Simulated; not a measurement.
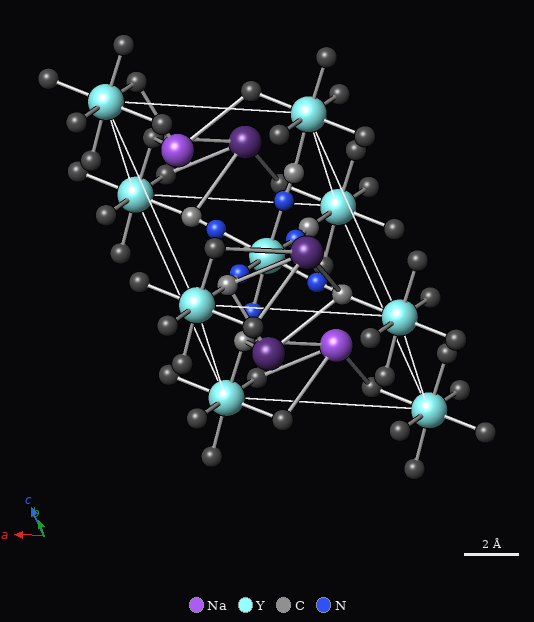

*The input geometry (ball-and-stick view of the cell of the calculation, seen at an oblique angle; neighbours outside the cell are drawn fainter). An atom can appear more than once, as a periodic image.*

**Single-point calculation of NaYC3N3**

- system: NaYC3N3 (P1, 16 atoms in the cell)
- method: DFT PBE, scalar-relativistic, plane waves, PAW, no spin polarisation

The structure was made by a generator, so it may or may not be a known phase. Figures and captions count atoms from 1; the log counts them from 0 in places.

**Input**
```yaml
crystal:
  lattice:
    - [8.0980276765, 0.0, 0.0]
    - [3.6278363728, 7.3341911199, 0.0]
    - [3.6369399944, 2.2394306101, 7.2292780933]
  atoms:
    - { symbol: Na, position: [0.331267895, 0.1796984351, 0.2130830485] }
    - { symbol: Na, position: [0.7231035084, 0.6818161893, 0.9201604518] }
    - { symbol: "Y", position: [0.9961436509, 0.0093922372, 0.9918594736] }
    - { symbol: "Y", position: [0.4984539914, 0.5049391739, 0.4946604732] }
    - { symbol: C, position: [0.1918208153, 0.7983448233, 0.7872725846] }
    - { symbol: C, position: [0.2230335085, 0.8089241856, 0.1831900193] }
    - { symbol: C, position: [0.7833444361, 0.8067993283, 0.1956850088] }
    - { symbol: C, position: [0.7903285964, 0.2274041863, 0.1850565219] }
    - { symbol: C, position: [0.7741797934, 0.2144922753, 0.802510838] }
    - { symbol: C, position: [0.2046716258, 0.2134155599, 0.7848735036] }
    - { symbol: "N", position: [0.2988077788, 0.7006554659, 0.6890566249] }
    - { symbol: "N", position: [0.3166638598, 0.701797302, 0.2851623076] }
    - { symbol: "N", position: [0.6910542219, 0.7041111498, 0.3030075826] }
    - { symbol: "N", position: [0.6893209316, 0.3190066231, 0.2900994348] }
    - { symbol: "N", position: [0.683992898, 0.3197758914, 0.6977415673] }
    - { symbol: "N", position: [0.3038124884, 0.3094271735, 0.6765805597] }
basis:
  ecutwfc: 420
kpoints:
  mp_grid: { grid: [4, 4, 4] }
hamiltonian:
  xc: pbe
scf:
  occupations: { method: gaussian, width: 0.1 }
  lower_state_search: "off"
output:
  forces: true
  stress: true
  eigenvalues: true
```

Command:
```bash
dft run input.yaml --threads 1 --pin off --max-ram 2560MiB --backend cpu --events-out ev --progress --plain --runs-dir out
```

**Output**
```
Engine: dft, x86_64-unknown-linux-gnu
Pseudopotentials: kind: paw
Pseudopotential: Na, paw, valence charge 9, recommended cutoff 420 eV (normal), Na.paw
Pseudopotential: Y, paw, valence charge 11, recommended cutoff 420 eV (normal), Y.paw
Pseudopotential: C, paw, valence charge 4, recommended cutoff 420 eV (normal), C.paw
Pseudopotential: N, paw, valence charge 5, recommended cutoff 420 eV (normal), N.paw
Functional definition: PBE
  parameter kappa = 0.804
  parameter beta = 0.06672455060314922
  exchange = pbe_x(kappa = kappa, mu = beta*pi^2/3)
  correlation = pbe_c(beta = beta)
Crystal: 16 atoms, lattice volume = 429.365 Å³
Basis set: ecut = 420 eV, 8401 PW (Γ), exchange–correlation on 120×120×120 points (8 copies of the dense FFT grid, shifted against one another)
Bands: 63, of which v1, the nominal top of the filled ones, is band 47 counted from 1 (46 counted from 0)
Symmetry: 1 space group operations
Space group: P1 (ITA 1), of the structure as read, at distance tolerance 7.5e-5 Å
k-points: 36 of 64 (time reversal used)
Non-local potential: Na, projectors of the file, l = 0: 3, l = 1: 2, l = 2: 1
Non-local potential: Y, projectors of the file, l = 0: 3, l = 1: 2, l = 2: 2, l = 3: 1
Non-local potential: C, projectors of the file, l = 0: 2, l = 1: 2, l = 2: 1
Non-local potential: N, projectors of the file, l = 0: 2, l = 1: 2, l = 2: 1
PAW form: soft (Blöchl's): semilocal exchange-correlation on the pseudo side does not see the compensation charge
PAW one-centre angular grid: Na, 110 points (default); XC on 64 Gauss nodes
PAW one-centre angular grid: Y, 590 points (default); XC on 64 Gauss nodes
PAW one-centre angular grid: C, 110 points (default); XC on 64 Gauss nodes
PAW one-centre angular grid: N, 110 points (default); XC on 64 Gauss nodes
Initial density: superposition of atomic densities (neutral atoms: chi_scale 0, normalization atom), corrected by the library's trained network
Initial wavefunctions: pseudopotential atomic-orbital guess
Functional: x = pbe(κ = 0.804, μ = 0.2195149727645171), c = pbe(β = 0.06672455060314922)
SCF iter   1: F=—  HF=-14481.840330 eV  |F-HF|=—  |Δ(HF+E_count)|=         —  Δρ=4.86e-3  dr2=1.86e-1  ethr=1.77e-3  ⟨swp⟩=9.7  Hψ=11059  notcnv=0  defer=4
preconditioner: auto → LDOS  [metal: Δε(μ)=0.018 eV  Ē_g=7.826 eV  σ=0.100 eV  W_gap=0.10  n_scr=64 (ndim 8)  ℏωp=12.7 eV  f_vac=0.336  D(μ)=8.14/eV (n_scr^D=56)  β→1.0]
SCF iter   2: F=—  HF=-14481.835631 eV  |F-HF|=—  |Δ(HF+E_count)|=   4.70e-3  Δρ=2.94e-3  dr2=4.81e-2  ethr=1.98e-4  ⟨swp⟩=2.0  Hψ=3766  notcnv=0  defer=330
SCF iter   3: F=—  HF=-14481.832400 eV  |F-HF|=—  |Δ(HF+E_count)|=   3.23e-3  Δρ=1.46e-3  dr2=1.91e-2  ethr=5.11e-5  ⟨swp⟩=2.0  Hψ=3236  notcnv=0  defer=330
SCF iter   4: F=—  HF=-14481.829306 eV  |F-HF|=—  |Δ(HF+E_count)|=   3.09e-3  Δρ=6.09e-4  dr2=3.23e-3  ethr=2.03e-5  ⟨swp⟩=2.0  Hψ=2791  notcnv=0  defer=330
SCF iter   5: F=—  HF=-14481.829040 eV  |F-HF|=—  |Δ(HF+E_count)|=   2.66e-4  Δρ=2.48e-4  dr2=5.34e-4  ethr=3.43e-6  ⟨swp⟩=2.0  Hψ=2894  notcnv=0  defer=330
SCF iter   6: F=—  HF=-14481.828985 eV  |F-HF|=—  |Δ(HF+E_count)|=   5.44e-5  Δρ=9.73e-5  dr2=1.51e-4  ethr=5.68e-7  ⟨swp⟩=2.0  Hψ=3172  notcnv=0  defer=330
SCF iter   7: F=—  HF=-14481.828960 eV  |F-HF|=—  |Δ(HF+E_count)|=   2.46e-5  Δρ=4.78e-5  dr2=2.88e-5  ethr=1.61e-7  ⟨swp⟩=2.1  Hψ=2409  notcnv=0  defer=330
SCF iter   8: F=—  HF=-14481.829009 eV  |F-HF|=—  |Δ(HF+E_count)|=   4.87e-5  Δρ=2.07e-5  dr2=3.31e-6  ethr=3.07e-8  ⟨swp⟩=2.0  Hψ=3188  notcnv=0  defer=326
SCF iter   9: F=—  HF=-14481.829009 eV  |F-HF|=—  |Δ(HF+E_count)|=   2.67e-7  Δρ=7.78e-6  dr2=4.13e-7  ethr=3.52e-9  ⟨swp⟩=2.0  Hψ=2916  notcnv=0  defer=326
SCF iter  10: F=-14481.829009 eV  HF=-14481.829009 eV  |F-HF|=1.52e-8  |Δ(HF+E_count)|=   3.05e-8  Δρ=1.92e-6  dr2=4.05e-8  ethr=1.06e-10  ⟨swp⟩=12.0  Hψ=10862  notcnv=0
SCF 1 converged in 10 iterations: F = -14481.829009 eV  dr2 = 4.05e-8
  greatest PAW one-centre occupation: 0.999 electrons in one spin orbital (limit 2), on the Na atom at site 1 (counted from 0), in its partial waves of l = 0
```

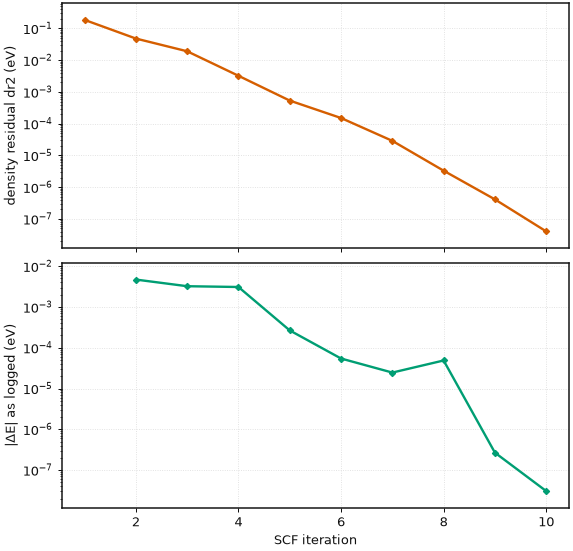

*Convergence of the self-consistent field: density residual dr2 and size of the energy change against the SCF iteration.*

The residual falls at every step.

```
SCF converged after 10 iterations
Free energy (F): -14481.829009 eV
Harris-Foulkes:  -14481.829009 eV  (|F-HF|=1.52e-8)
Internal energy: -14481.787400 eV  (E = F + TS)
E sigma→0 (E₀):  -14481.808204 eV
Entropy (-TS):   -0.041610 eV (-2.601 meV/atom)
Fermi energy:    2.622828 eV
--- Per-component energies (eV) ---
  E_band       = -1268.833100
  E_kinetic    = 2130.716483
  E_local      = -9137.290931  (includes V_loc(G=0)·N_el)
  E_nonlocal   = 781.559913
  E_hartree    = 3292.051669
  E_xc         = -1055.940675
  E_vxc        = -1288.186580  (∫ρ·V_xc dr)
  E_paw        = -7535.026329  (= ΣΔE_a)
  E_vpaw       = -339.737602  (= ΣTr[D̂ρ^β])
  E_aug_tail   = 0.000543  (compensation charges beyond the density's cutoff)
  E_ewald      = -2957.858073
  E_smearing   = -0.041610  (= −TS)
  E_closure    = -0.000000  (closes the sum)
  Σ components = -14481.829009   (vs F -14481.829009, Δ=0.00e0)
--- Forces (eV/Å), atoms counted from 1 ---
  atom   1  Na     0.07161404    -0.22747216    -0.09158697
  atom   2  Na     0.10392839    -0.01265374     0.36970510
  atom   3  Y      0.00516424    -0.04768387     0.01754027
  atom   4  Y     -0.00951438    -0.00103295     0.10262409
  atom   5  C      0.06505923    -0.39710365    -0.25615187
  atom   6  C      0.08348072     0.00465144     0.02878666
  atom   7  C      0.15856790     0.11743601    -0.33692425
  atom   8  C      0.03788540     0.30105609     0.23795477
  atom   9  C     -0.07195783     0.00498034    -0.05630360
  atom  10  C      0.17200652     0.08014720    -0.10687134
  atom  11  N     -0.09323179     0.46087962     0.24991921
  atom  12  N     -0.00305568     0.03461272    -0.15484986
  atom  13  N     -0.28422973    -0.10633004     0.13945992
  atom  14  N     -0.04564117    -0.12054501    -0.33955925
  atom  15  N      0.03231527     0.00257100     0.06080063
  atom  16  N     -0.22237952    -0.09349842     0.13543583
  max |Σ_I F_I| component: 2.07e-5 eV/Å
--- Stress (GPa, compression-positive) ---
       -0.445318      -0.005852      -0.022220
       -0.005852      -0.408738      -0.338510
       -0.022220      -0.338510      -0.126191
  P = ⅓ Tr σ = -0.3267 GPa (-3.267 kbar)
--- Band table (eV; the first three rows and the last of 36) ---
  k-point 0: bands = ["-52.7692", "-52.6186", "-40.4839", "-40.0824", "-24.6765", "-24.6731", "-24.6642", "-24.5248", "-24.5189", "-24.5153", "-20.6471", "-20.6439", "-20.6410", "-20.1822", "-20.1656", "-20.1498", "-16.6512", "-16.5794", "-16.5589", "-16.3977", "-16.3488", "-16.3126", "-6.3236", "-5.7650", "-5.7452", "-5.1344", "-5.1058", "-5.0458", "-3.6340", "-3.4342", "-3.3893", "-3.3357", "-2.9250", "-2.8734", "-2.7912", "-2.7843", "-2.7273", "-2.7013", "-2.6845", "-2.6482", "-2.4077", "-2.3788", "-2.3589", "-1.9785", "-1.9005", "-1.8842", "2.2328", "2.3231", "2.3843", "2.9712", "3.6166", "4.5132", "4.5285", "4.6412", "5.2773", "5.3436", "5.3576", "5.4564", "5.5215", "5.5404", "5.9600", "6.1589", "6.2629"]
  k-point 1: bands = ["-52.7692", "-52.6186", "-40.4839", "-40.0824", "-24.6765", "-24.6731", "-24.6642", "-24.5248", "-24.5189", "-24.5153", "-20.6470", "-20.6439", "-20.6409", "-20.1824", "-20.1657", "-20.1500", "-16.6471", "-16.5771", "-16.5584", "-16.4018", "-16.3508", "-16.3137", "-6.2302", "-5.7436", "-5.7178", "-5.3454", "-5.1385", "-5.0916", "-3.5160", "-3.3672", "-3.3146", "-3.2740", "-2.9558", "-2.9221", "-2.8751", "-2.8123", "-2.7508", "-2.6514", "-2.5828", "-2.5478", "-2.4463", "-2.4063", "-2.3766", "-2.0294", "-2.0026", "-1.9282", "2.4294", "2.5456", "2.6008", "3.0884", "3.6109", "4.0010", "4.1790", "4.2906", "4.8658", "4.9124", "5.4479", "5.7351", "5.8325", "5.8769", "6.0923", "6.1963", "6.2712"]
  k-point 2: bands = ["-52.7692", "-52.6186", "-40.4839", "-40.0824", "-24.6765", "-24.6731", "-24.6642", "-24.5248", "-24.5189", "-24.5153", "-20.6469", "-20.6438", "-20.6409", "-20.1825", "-20.1658", "-20.1501", "-16.6430", "-16.5744", "-16.5578", "-16.4064", "-16.3528", "-16.3147", "-6.0857", "-5.7232", "-5.6867", "-5.5824", "-5.1736", "-5.1403", "-3.4602", "-3.2970", "-3.2111", "-3.1815", "-3.0141", "-2.9726", "-2.8506", "-2.8084", "-2.7543", "-2.6449", "-2.6285", "-2.5704", "-2.4191", "-2.3140", "-2.2871", "-2.1759", "-2.1111", "-2.0040", "2.7533", "2.9253", "3.0139", "3.2314", "3.4168", "3.5249", "3.5941", "3.7875", "4.9919", "5.0776", "5.5058", "5.5361", "5.5993", "5.7892", "6.0059", "6.1084", "6.2798"]
  k-point 35: bands = ["-52.7692", "-52.6186", "-40.4839", "-40.0824", "-24.6765", "-24.6731", "-24.6642", "-24.5248", "-24.5189", "-24.5153", "-20.6469", "-20.6439", "-20.6408", "-20.1825", "-20.1658", "-20.1501", "-16.6385", "-16.5802", "-16.5578", "-16.4035", "-16.3502", "-16.3191", "-6.0694", "-5.7352", "-5.6899", "-5.5299", "-5.1948", "-5.1667", "-3.3918", "-3.3136", "-3.2096", "-3.1714", "-3.0010", "-2.9618", "-2.8283", "-2.7853", "-2.7675", "-2.6919", "-2.6293", "-2.6155", "-2.5332", "-2.3643", "-2.3043", "-2.1208", "-2.0852", "-2.0103", "2.8204", "2.9461", "3.1034", "3.1426", "3.5045", "3.5826", "3.6344", "3.8634", "4.9982", "5.1563", "5.6018", "5.6187", "5.7001", "5.7647", "5.9000", "5.9680", "6.1834"]
```

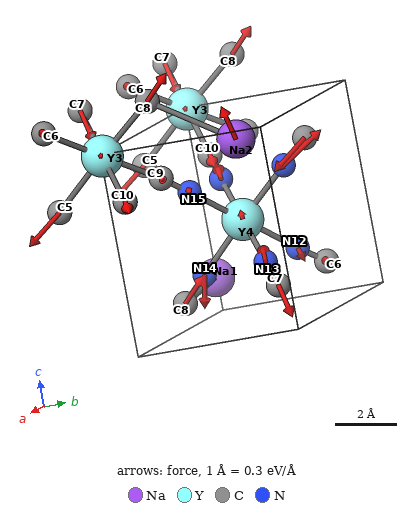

*Forces on the atoms as red arrows (ball-and-stick view of the cell of the calculation, seen slightly off an axis; bonded neighbours outside the cell are drawn too; atoms are numbered from 1 in the order of the input).*

The largest act on N11 (0.53 eV/Å); C5 (0.48 eV/Å); C7, C8 (0.39 eV/Å); Na2 (0.38 eV/Å), among others. The geometry is not a stationary point of this energy.

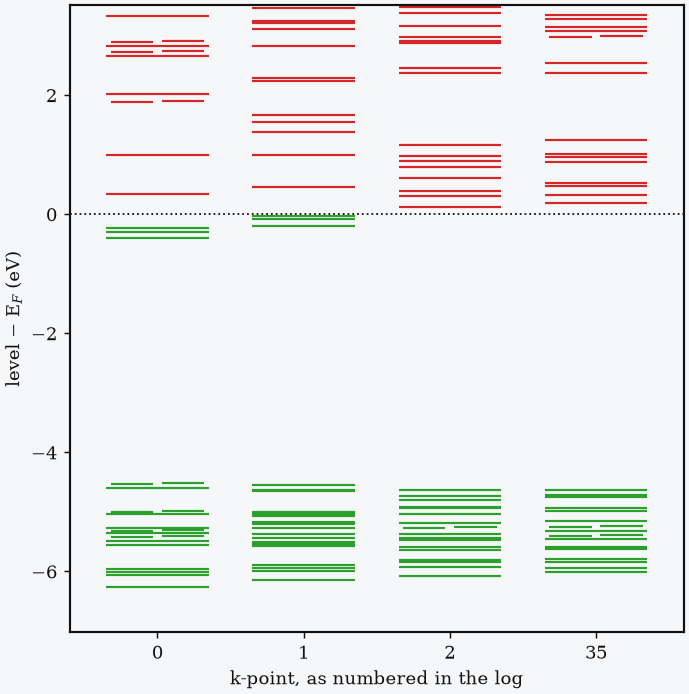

*Kohn–Sham levels near the Fermi level (dotted) at the few k-points that the log prints; levels within 0.02 eV of each other stand side by side.*

The system is metallic on the full mesh.

**Summary**

| quantity | value |
| --- | --- |
| outcome | converged |
| space group (tolerance 0.01 Å) | P1 (1) |
| electrons treated | 94 |
| free energy | −14481.8290 eV |
| Fermi energy | 2.623 eV |
| gap on the k-point mesh | none (metallic) |
| pressure | −0.33 GPa |
| largest force (length of the vector) | 0.533 eV/Å |
| hardware | 1 thread of Intel Xeon (Granite Rapids), 16 GiB of memory available, shared host |
| wall time | 46 s |
| peak memory | 1.1 GiB |
